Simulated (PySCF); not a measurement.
## Run report: Si4H10O4, geometry relaxation

System: Si4H10O4, SMILES O[Si](O[SiH3])(O[SiH3])O[SiH3].
Method: PBE0-D3(BJ)/def2-SVP geometry optimisation, gas phase (PySCF 2.14.0).

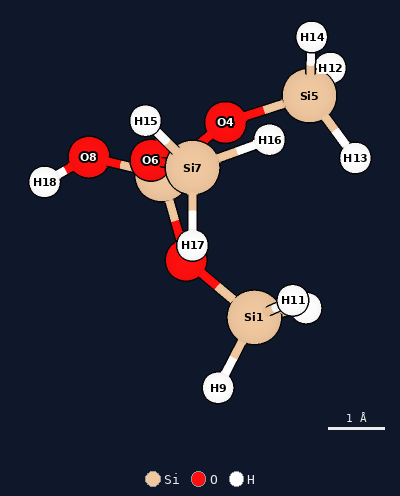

**Figure 1.** The structure as given in the input (ball-and-stick view, seen at a tilt; atoms are numbered from 1 in the order of the input).

## Results in brief

| quantity | value |
| --- | --- |
| outcome | converged |
| total energy | −1463.771358 hartree |
| dipole moment | 0.94 D |
| point group | C1 |
| hardware | 1 CPU thread, shared host |
| wall time | 18 min |
| peak memory | 1.1 GiB |

## The input
```
{"job": {"xc": "PBE0", "basis": "def2-SVP", "d3": "d3bj", "grid": 2, "kind": "geom", "shake": 0.01}, "charge": 0, "multiplicity": 1}
Si     1.519311     1.196999    -1.506390
O      0.280633     0.152406    -1.647431
Si    -0.879341    -0.591985    -0.793549
O     -1.631700     0.471461     0.109955
Si    -1.495476     1.497333     1.335996
O     -0.149414    -1.693798     0.145909
Si     1.023211    -1.872817     1.267344
O     -1.942891    -1.258981    -1.748866
H      2.303518     0.909261    -2.667517
H      0.926970     2.567486    -1.539569
H      2.222397     1.004106    -0.249959
H     -2.578631     2.446997     1.125143
H     -0.202952     2.156839     1.277837
H     -1.650885     0.754293     2.601586
H      0.693194    -3.195034     1.822662
H      0.924524    -0.778754     2.262910
H      2.314721    -1.832001     0.588256
H     -1.695964    -1.928170    -2.358401
```

The first line tells a small driver script what to run in PySCF; the rest is the geometry in Å.

Launched with:
```bash
OMP_NUM_THREADS=1 python <driver script> task.json out
```

## What the program printed
```
step   0  E = -1463.75204525  max force = 0.035577
step   1  E = -1463.76890983  max force = 0.009903
step   2  E = -1463.76955636  max force = 0.004320
step   3  E = -1463.76962642  max force = 0.001853
step   4  E = -1463.76965274  max force = 0.000647
step   5  E = -1463.76966015  max force = 0.000752
step   6  E = -1463.76966850  max force = 0.000573
step   7  E = -1463.76968111  max force = 0.000828
step   8  E = -1463.76970611  max force = 0.001255
step   9  E = -1463.76973859  max force = 0.001231
step  10  E = -1463.76976814  max force = 0.000904
step  11  E = -1463.76978999  max force = 0.000528
step  12  E = -1463.76980257  max force = 0.000598
step  13  E = -1463.76982086  max force = 0.001019
step  14  E = -1463.76984968  max force = 0.001204
step  15  E = -1463.77007197  max force = 0.002259
step  16  E = -1463.77015900  max force = 0.001366
step  17  E = -1463.77016628  max force = 0.000746
step  18  E = -1463.77020155  max force = 0.000746
step  19  E = -1463.77024200  max force = 0.000978
step  20  E = -1463.77027819  max force = 0.001020
step  21  E = -1463.77032586  max force = 0.001008
step  22  E = -1463.77039313  max force = 0.000842
step  23  E = -1463.77040598  max force = 0.002038
step  24  E = -1463.77051466  max force = 0.001717
step  25  E = -1463.77060580  max force = 0.001625
step  26  E = -1463.77077637  max force = 0.001329
step  27  E = -1463.77079333  max force = 0.000970
step  28  E = -1463.77086962  max force = 0.000690
step  29  E = -1463.77092495  max force = 0.000637
step  30  E = -1463.77099632  max force = 0.000950
step  31  E = -1463.77105187  max force = 0.000920
step  32  E = -1463.77099246  max force = 0.001871
step  33  E = -1463.77119711  max force = 0.000824
step  34  E = -1463.77124256  max force = 0.000650
step  35  E = -1463.77128193  max force = 0.000631
step  36  E = -1463.77131058  max force = 0.000663
step  37  E = -1463.77132381  max force = 0.000612
step  38  E = -1463.77135003  max force = 0.000513
step  39  E = -1463.77135815  max force = 0.000293
optimisation converged
```

## Trajectory as extended XYZ (Å, eV, eV/Å), 12 of the 40 frames kept, from step=0 to step=39
```
18
Properties=species:S:1:pos:R:3:forces:R:3 step=0 energy=-39830.72194
Si    1.5193    1.1970   -1.5064   -0.7594   0.8780  -0.0609
O     0.2806    0.1524   -1.6474   -0.3230  -0.4905  -0.3384
Si   -0.8793   -0.5920   -0.7935    1.3921  -0.2223   0.0697
O    -1.6317    0.4715    0.1100   -0.9226  -0.1226  -0.4160
Si   -1.4955    1.4973    1.3360   -0.4670   0.4874   0.9683
O    -0.1494   -1.6938    0.1459   -0.3922  -0.2455  -0.2717
Si    1.0232   -1.8728    1.2673   -0.3386  -0.2619   0.2048
O    -1.9429   -1.2590   -1.7489   -1.8295  -0.1164  -0.5539
H     2.3035    0.9093   -2.6675    1.0470   0.0486  -0.8522
H     0.9270    2.5675   -1.5396    0.2599   0.1559   0.0064
H     2.2224    1.0041   -0.2500    0.5345  -0.0981   0.6688
H    -2.5786    2.4470    1.1251   -0.4284   0.6341   0.2168
H    -0.2029    2.1568    1.2778    0.7684   0.4295   0.0928
H    -1.6509    0.7543    2.6016    0.0089  -0.0149   0.3824
H     0.6932   -3.1950    1.8227    0.3341  -0.2878   0.4793
H     0.9245   -0.7788    2.2629    0.1041   0.1083   0.2605
H     2.3147   -1.8320    0.5883    0.7001  -0.0402  -0.0894
H    -1.6960   -1.9282   -2.3584    0.3116  -0.8417  -0.7675
18
Properties=species:S:1:pos:R:3:forces:R:3 step=4 energy=-39831.20107
Si    1.5368    1.2311   -1.5915    0.0268   0.0120  -0.0037
O     0.2828    0.1501   -1.6893    0.0048  -0.0214   0.0004
Si   -0.8846   -0.6011   -0.8107   -0.0333   0.0159   0.0148
O    -1.6822    0.4847    0.1111    0.0178  -0.0013  -0.0131
Si   -1.6104    1.5487    1.3788    0.0033  -0.0006   0.0037
O    -0.1650   -1.7358    0.1348   -0.0082  -0.0067  -0.0185
Si    1.0256   -1.9684    1.2655    0.0216  -0.0007   0.0181
O    -1.9943   -1.2896   -1.7925   -0.0014   0.0061   0.0025
H     2.4549    0.9973   -2.7415   -0.0123   0.0007   0.0072
H     1.0203    2.6301   -1.6363   -0.0037   0.0009   0.0034
H     2.2847    1.0292   -0.3112   -0.0065   0.0020  -0.0044
H    -2.6999    2.5515    1.2250    0.0007  -0.0035  -0.0014
H    -0.2863    2.2461    1.3766   -0.0072  -0.0032  -0.0018
H    -1.7718    0.8217    2.6719    0.0002  -0.0017  -0.0020
H     0.7784   -3.2635    1.9572   -0.0059   0.0009  -0.0020
H     1.0047   -0.8548    2.2637   -0.0004   0.0015  -0.0033
H     2.3652   -2.0016    0.6062   -0.0056   0.0014  -0.0002
H    -1.6776   -1.9699   -2.3920    0.0091  -0.0024   0.0002
18
Properties=species:S:1:pos:R:3:forces:R:3 step=7 energy=-39831.20184
Si    1.5424    1.2438   -1.5761   -0.0426   0.0000  -0.0001
O     0.3038    0.1446   -1.6828    0.0238  -0.0040   0.0068
Si   -0.8769   -0.6026   -0.8182   -0.0023  -0.0117  -0.0155
O    -1.6788    0.4840    0.0964   -0.0075   0.0225  -0.0034
Si   -1.6194    1.5377    1.3732   -0.0089  -0.0098   0.0039
O    -0.1713   -1.7421    0.1324    0.0103  -0.0093   0.0099
Si    1.0188   -1.9694    1.2667   -0.0240   0.0071  -0.0159
O    -1.9751   -1.2883   -1.8161    0.0298  -0.0021   0.0054
H     2.4649    1.0242   -2.7232    0.0128   0.0018  -0.0095
H     1.0038    2.6348   -1.6189    0.0049   0.0003   0.0012
H     2.2848    1.0500   -0.2926    0.0087  -0.0028   0.0057
H    -2.7161    2.5325    1.2224   -0.0038   0.0021   0.0018
H    -0.3014    2.2441    1.3808    0.0065   0.0050   0.0010
H    -1.7802    0.7973    2.6587    0.0005   0.0006   0.0021
H     0.7376   -3.2349    1.9988    0.0047  -0.0005   0.0033
H     1.0305   -0.8235    2.2277    0.0010  -0.0007   0.0034
H     2.3526   -2.0572    0.6022    0.0064  -0.0023   0.0013
H    -1.6387   -1.9692   -2.4052   -0.0203   0.0037  -0.0013
18
Properties=species:S:1:pos:R:3:forces:R:3 step=11 energy=-39831.20480
Si    1.5928    1.2941   -1.5241    0.0066   0.0056  -0.0051
O     0.4302    0.1177   -1.6532   -0.0025  -0.0097   0.0123
Si   -0.8154   -0.6050   -0.8617    0.0023  -0.0176  -0.0024
O    -1.6399    0.4984    0.0129    0.0172   0.0249  -0.0122
Si   -1.6716    1.4876    1.3413   -0.0050  -0.0129   0.0058
O    -0.1923   -1.7692    0.1186   -0.0012   0.0271   0.0106
Si    0.9628   -1.9764    1.2934    0.0059  -0.0109  -0.0022
O    -1.8743   -1.2580   -1.9202   -0.0191   0.0013  -0.0036
H     2.5137    1.1718   -2.6882   -0.0043  -0.0004   0.0039
H     0.9672    2.6491   -1.5149   -0.0022  -0.0009  -0.0004
H     2.3645    1.1079   -0.2564   -0.0014  -0.0022  -0.0033
H    -2.8060    2.4403    1.1970    0.0017  -0.0006   0.0005
H    -0.3866    2.2470    1.4342   -0.0023  -0.0007  -0.0008
H    -1.8456    0.6769    2.5826    0.0016   0.0007   0.0000
H     0.5708   -3.1319    2.1467   -0.0001  -0.0021  -0.0035
H     1.0600   -0.7434    2.1351   -0.0030  -0.0013   0.0001
H     2.2925   -2.2419    0.6690   -0.0020   0.0022  -0.0012
H    -1.5415   -1.9592   -2.4861    0.0078  -0.0026   0.0015
18
Properties=species:S:1:pos:R:3:forces:R:3 step=14 energy=-39831.20642
Si    1.6370    1.3137   -1.5601    0.0470   0.0182   0.0011
O     0.5146    0.0962   -1.6410    0.0050  -0.0263  -0.0419
Si   -0.7708   -0.5777   -0.8754   -0.0619   0.0316   0.0465
O    -1.5744    0.5674   -0.0324    0.0414  -0.0295  -0.0494
Si   -1.6851    1.4762    1.3473    0.0043   0.0033   0.0241
O    -0.2076   -1.7501    0.1288   -0.0402  -0.0018  -0.0038
Si    0.9066   -2.0066    1.3310    0.0415  -0.0173   0.0227
O    -1.8335   -1.2061   -1.9456   -0.0045   0.0052   0.0005
H     2.5274    1.2149   -2.7506   -0.0182  -0.0043   0.0041
H     0.9649    2.6460   -1.5427   -0.0014   0.0037   0.0083
H     2.4579    1.1618   -0.3190   -0.0141   0.0106   0.0009
H    -2.7933    2.4561    1.1820    0.0008  -0.0013  -0.0001
H    -0.4000    2.2069    1.5740   -0.0063  -0.0029  -0.0047
H    -1.9555    0.6003    2.5257    0.0002  -0.0020  -0.0028
H     0.4904   -3.1982    2.1210   -0.0101   0.0024  -0.0052
H     0.9704   -0.8108    2.2274    0.0032   0.0017  -0.0025
H     2.2576   -2.2475    0.7430   -0.0036   0.0115  -0.0010
H    -1.5253   -1.9368   -2.4874    0.0170  -0.0028   0.0033
18
Properties=species:S:1:pos:R:3:forces:R:3 step=18 energy=-39831.21600
Si    1.8856    1.4029   -1.6272   -0.0223  -0.0150   0.0045
O     0.9185    0.0682   -1.4197    0.0047   0.0046   0.0036
Si   -0.5320   -0.4428   -0.8492    0.0184  -0.0286  -0.0305
O    -1.2612    0.7907   -0.0716   -0.0026   0.0384  -0.0216
Si   -1.9127    1.3925    1.3281   -0.0012  -0.0180   0.0099
O    -0.2579   -1.7044    0.1654   -0.0050  -0.0053   0.0187
Si    0.7123   -2.1480    1.4396    0.0010   0.0019  -0.0160
O    -1.5265   -0.9152   -2.0624    0.0060   0.0113   0.0222
H     2.5530    1.3086   -2.9568   -0.0039  -0.0037   0.0078
H     1.0764    2.6552   -1.5584   -0.0015   0.0043  -0.0022
H     2.9246    1.4297   -0.5559    0.0031   0.0037   0.0022
H    -2.9727    2.3793    0.9811    0.0022  -0.0042  -0.0047
H    -0.8432    2.0688    2.1203   -0.0016   0.0017   0.0029
H    -2.4982    0.2874    2.1444   -0.0006   0.0009   0.0048
H     0.0961   -3.3309    2.1017    0.0045   0.0012   0.0002
H     0.8120   -1.0230    2.4197   -0.0017   0.0042  -0.0005
H     2.0803   -2.4972    0.9566    0.0005   0.0002   0.0013
H    -1.2731   -1.7160   -2.5293    0.0001   0.0023  -0.0027
18
Properties=species:S:1:pos:R:3:forces:R:3 step=21 energy=-39831.21938
Si    1.8470    1.4370   -1.5967    0.0155   0.0330  -0.0008
O     0.9449    0.0594   -1.3740   -0.0018  -0.0134  -0.0017
Si   -0.5281   -0.4452   -0.8562    0.0128  -0.0421   0.0049
O    -1.2711    0.7906   -0.0920   -0.0115   0.0237   0.0518
Si   -1.9333    1.2826    1.3496   -0.0094   0.0085  -0.0335
O    -0.2854   -1.7119    0.1637   -0.0175   0.0236  -0.0093
Si    0.7540   -2.0833    1.4092    0.0160   0.0056   0.0042
O    -1.4924   -0.8982   -2.0988   -0.0025  -0.0112  -0.0040
H     2.6795    1.2558   -2.8182    0.0148   0.0050  -0.0102
H     0.9648    2.6305   -1.7614    0.0033  -0.0128   0.0015
H     2.7399    1.6437   -0.4178   -0.0118  -0.0001  -0.0027
H    -3.0382    2.2366    1.0592   -0.0106   0.0048   0.0077
H    -0.8886    1.9655    2.1688   -0.0003  -0.0075  -0.0001
H    -2.4615    0.1096    2.1087    0.0089   0.0011  -0.0005
H     0.1435   -3.1780    2.2120   -0.0004  -0.0040   0.0001
H     0.9538   -0.8792    2.2745   -0.0012  -0.0073   0.0013
H     2.0755   -2.5246    0.8757   -0.0021  -0.0043  -0.0014
H    -1.2228   -1.6850   -2.5801   -0.0020  -0.0026  -0.0073
18
Properties=species:S:1:pos:R:3:forces:R:3 step=25 energy=-39831.22700
Si    1.8218    1.4967   -1.6423   -0.0163  -0.0261   0.0151
O     1.0179    0.0873   -1.2628   -0.0022   0.0099  -0.0397
Si   -0.4759   -0.3923   -0.7753   -0.0465   0.0768  -0.0146
O    -1.2073    0.8644   -0.0223    0.0426  -0.0836  -0.0231
Si   -2.0235    1.2567    1.3714    0.0062   0.0029   0.0230
O    -0.2748   -1.6659    0.2404    0.0252   0.0111   0.0631
Si    0.8353   -2.1560    1.3825   -0.0232  -0.0426  -0.0338
O    -1.4364   -0.8223   -2.0319    0.0261   0.0126  -0.0035
H     2.8787    1.1799   -2.6455   -0.0213  -0.0138   0.0211
H     0.8769    2.5012   -2.2104   -0.0015   0.0153  -0.0136
H     2.4577    2.0535   -0.4134    0.0066   0.0110   0.0065
H    -3.1137    2.2182    1.0451    0.0167  -0.0108  -0.0159
H    -1.0729    1.8894    2.3325   -0.0054   0.0092  -0.0005
H    -2.5996    0.0302    1.9978   -0.0143  -0.0058  -0.0010
H     0.2253   -3.2700    2.1601    0.0002   0.0085   0.0026
H     1.1614   -1.0240    2.3011    0.0040   0.0117  -0.0004
H     2.0845   -2.6352    0.7223    0.0039   0.0095   0.0031
H    -1.1740   -1.6058   -2.5230   -0.0007   0.0039   0.0116
18
Properties=species:S:1:pos:R:3:forces:R:3 step=28 energy=-39831.23418
Si    1.7206    1.5686   -1.6870    0.0149  -0.0137   0.0077
O     1.0093    0.1329   -1.2296   -0.0083   0.0159  -0.0105
Si   -0.4574   -0.3735   -0.6894    0.0105  -0.0123  -0.0199
O    -1.1965    0.8719    0.0635    0.0058   0.0174   0.0152
Si   -2.0743    1.2920    1.4099   -0.0229   0.0046  -0.0196
O    -0.1989   -1.6211    0.3427   -0.0312  -0.0355  -0.0002
Si    0.9795   -2.2640    1.3238    0.0226   0.0340  -0.0010
O    -1.4383   -0.8400   -1.9181    0.0054   0.0057   0.0170
H     3.0149    1.2359   -2.3440    0.0082   0.0049  -0.0038
H     0.8482    2.3066   -2.6481   -0.0012  -0.0018   0.0124
H     1.9764    2.4228   -0.4900   -0.0098   0.0006  -0.0061
H    -3.0565    2.3408    1.0207   -0.0059   0.0094   0.0066
H    -1.1540    1.8361    2.4512    0.0002  -0.0130   0.0036
H    -2.7951    0.1043    1.9572    0.0104   0.0040   0.0043
H     0.3579   -3.3468    2.1353   -0.0012  -0.0012  -0.0024
H     1.5245   -1.2100    2.2315    0.0039  -0.0057  -0.0010
H     2.0903   -2.8280    0.5023   -0.0009  -0.0048  -0.0001
H    -1.1689   -1.6227   -2.4059   -0.0003  -0.0085  -0.0024
18
Properties=species:S:1:pos:R:3:forces:R:3 step=32 energy=-39831.23752
Si    1.5302    1.5295   -1.5590   -0.0217  -0.0033  -0.0140
O     0.6990    0.0893   -1.4536    0.0156  -0.0075   0.0119
Si   -0.6479   -0.4880   -0.7059    0.0110   0.0594   0.0256
O    -1.4016    0.7535    0.0411    0.0040  -0.0118  -0.0451
Si   -2.0516    1.2640    1.4807    0.0324  -0.0177   0.0714
O    -0.1500   -1.6171    0.3824    0.0017   0.0326   0.0001
Si    1.3106   -2.0481    1.0618   -0.0706  -0.0962  -0.0153
O    -1.7174   -1.1264   -1.7675    0.0224  -0.0256  -0.0067
H     2.9449    1.2142   -1.9053   -0.0145   0.0025  -0.0023
H     0.9331    2.3951   -2.6149   -0.0029   0.0057  -0.0316
H     1.4815    2.2556   -0.2560    0.0161  -0.0073   0.0280
H    -2.5765    2.6454    1.2932    0.0071  -0.0212  -0.0167
H    -0.9936    1.2709    2.5354    0.0023   0.0157   0.0006
H    -3.1514    0.3566    1.9159   -0.0317  -0.0074  -0.0175
H     1.0179   -2.9359    2.2213    0.0156   0.0166   0.0031
H     2.0583   -0.8437    1.5275    0.0011   0.0374  -0.0049
H     2.1404   -2.7898    0.0670    0.0110   0.0154   0.0026
H    -1.4446   -1.9190   -2.2378    0.0013   0.0126   0.0109
18
Properties=species:S:1:pos:R:3:forces:R:3 step=35 energy=-39831.24540
Si    1.6585    1.5690   -1.5686   -0.0087   0.0052   0.0076
O     0.8912    0.1180   -1.2817    0.0036  -0.0050  -0.0029
Si   -0.5263   -0.4144   -0.6419    0.0034  -0.0065   0.0096
O    -1.2553    0.8325    0.1176    0.0085   0.0296  -0.0325
Si   -2.2066    1.2529    1.4127   -0.0024  -0.0137   0.0268
O    -0.1569   -1.6208    0.4123    0.0129   0.0078  -0.0022
Si    1.2466   -2.1634    1.1309   -0.0112  -0.0140   0.0012
O    -1.5633   -0.9535   -1.7903   -0.0052  -0.0115  -0.0046
H     2.9951    1.2665   -2.1529   -0.0102  -0.0079   0.0018
H     0.8690    2.3958   -2.5271   -0.0016   0.0059  -0.0060
H     1.8307    2.3232   -0.2924    0.0064   0.0037   0.0024
H    -2.7493    2.6177    1.1666    0.0069  -0.0057  -0.0065
H    -1.3824    1.2621    2.6575   -0.0014   0.0028   0.0017
H    -3.3287    0.2834    1.5768   -0.0070   0.0000  -0.0038
H     0.8595   -3.0706    2.2463    0.0038   0.0018   0.0010
H     2.0398   -1.0179    1.6679   -0.0002   0.0039   0.0015
H     2.0754   -2.9146    0.1427    0.0027   0.0022   0.0005
H    -1.3157   -1.7600   -2.2504   -0.0004   0.0014   0.0044
18
Properties=species:S:1:pos:R:3:forces:R:3 step=39 energy=-39831.24747
Si    1.6683    1.5693   -1.5806   -0.0016   0.0059  -0.0002
O     0.9051    0.1163   -1.2908    0.0032  -0.0111  -0.0067
Si   -0.5022   -0.4039   -0.6215   -0.0106   0.0009   0.0034
O    -1.2047    0.8641    0.1318   -0.0124  -0.0047   0.0150
Si   -2.2512    1.2332    1.3717    0.0057   0.0044  -0.0147
O    -0.1273   -1.6005    0.4417    0.0097   0.0036  -0.0107
Si    1.2782   -2.1428    1.1565   -0.0012   0.0071   0.0113
O    -1.5648   -0.9557   -1.7409    0.0086   0.0049   0.0001
H     2.9194    1.2717   -2.3314    0.0053   0.0040  -0.0029
H     0.7976    2.4690   -2.3927    0.0005  -0.0041   0.0031
H     2.0079    2.2413   -0.2918   -0.0025  -0.0018  -0.0020
H    -2.6660    2.6535    1.2080   -0.0044   0.0031   0.0030
H    -1.5604    1.0642    2.6843   -0.0010  -0.0032  -0.0018
H    -3.4497    0.3453    1.3273    0.0028  -0.0002   0.0018
H     0.8964   -3.0876    2.2420   -0.0002  -0.0004   0.0010
H     2.0458   -0.9991    1.7338    0.0014  -0.0021  -0.0009
H     2.1294   -2.8502    0.1553   -0.0010  -0.0014  -0.0004
H    -1.3404   -1.7821   -2.1767   -0.0024  -0.0051   0.0016
```

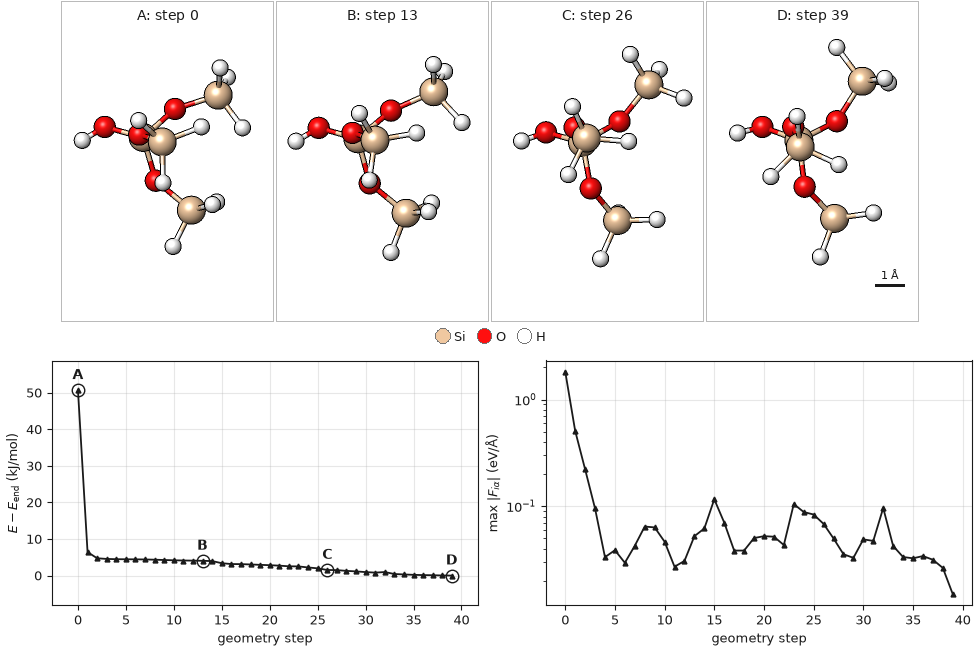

**Figure 2.** Frames of the relaxation (ball-and-stick view, seen at a tilt) above the curves, on which the letters mark them (steps are counted from 0).

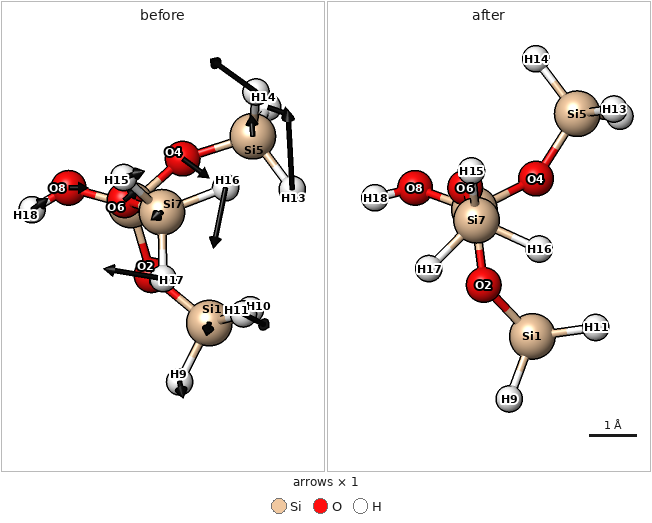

**Figure 3.** Before (left) and after (right) the relaxation, at one scale (ball-and-stick view, seen at a tilt). The black arrows give the displacements, at true length. H13 moves most after the best rigid fit: 1.94 Å. By element the largest moves are H 1.94 Å, O 0.73 Å, Si 0.51 Å. Among the contacts that change: Si3–O8 1.578 → 1.639 Å, O4–Si5 1.604 → 1.664 Å, Si1–H9 1.430 → 1.489 Å, Si3–O4 1.585 → 1.634 Å. Among the angles that change: Si3–O6–Si7 142.7° → 134.9°, O6–Si7–H15 101.3° → 107.6°, Si1–O2–Si3 142.6° → 137.7°. The energy falls by 50.7 kJ/mol in 39 geometry steps. Largest force component: 1.8 eV/Å at the start, 0.015 eV/Å at the end. (Atoms are counted from 1 in the order of the input.)

Hardware used: one thread of Intel Xeon Platinum 8259CL. The machine was shared with other jobs.
